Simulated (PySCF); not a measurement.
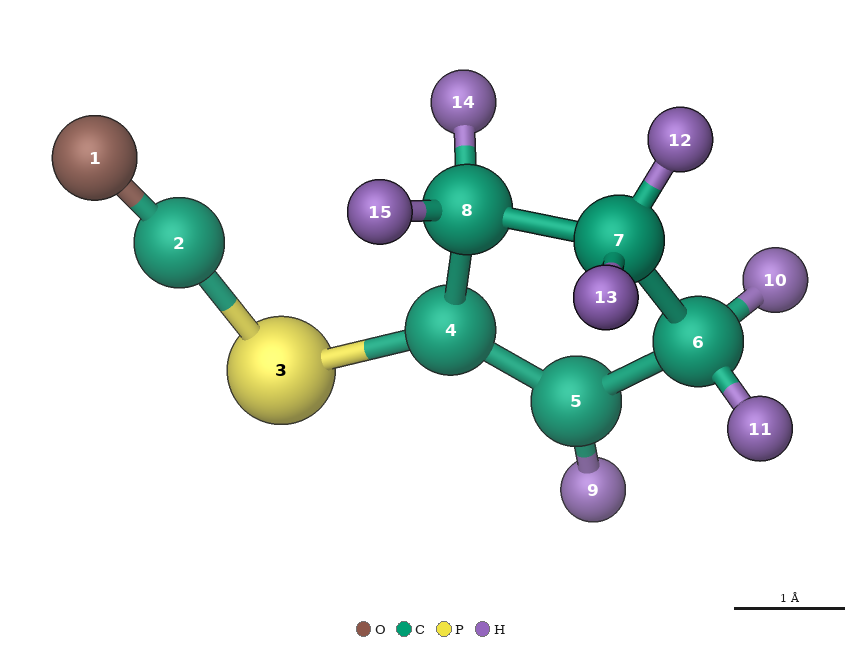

Orthographic view with a scale bar. Computed geometry: GFN2-xTB optimisation. No frequency run is at hand to confirm it as a minimum.

Write Cartesian coordinates in Å in the frame of the picture: x to the right, y up, z towards the viewer, origin at the mean of the atomic positions.

```xyz
15
C6H7OP
O   -3.76   1.14  -0.39
C   -2.99   0.37  -0.79
P   -2.07  -0.80  -1.50
C   -0.53  -0.43  -0.61
C    0.62  -1.08  -0.82
C    1.73  -0.53   0.02
C    1.01   0.39   1.02
C   -0.37   0.67   0.41
H    0.77  -1.88  -1.52
H    2.43   0.03  -0.60
H    2.29  -1.33   0.52
H    1.56   1.30   1.21
H    0.89  -0.13   1.97
H   -0.41   1.64  -0.08
H   -1.17   0.65   1.16
```

Cost: the TDDFT wB97X-D/def2-SVPD run behind this (15 atoms in its input) needed 1.7 min of wall time on one thread (processor not recorded).
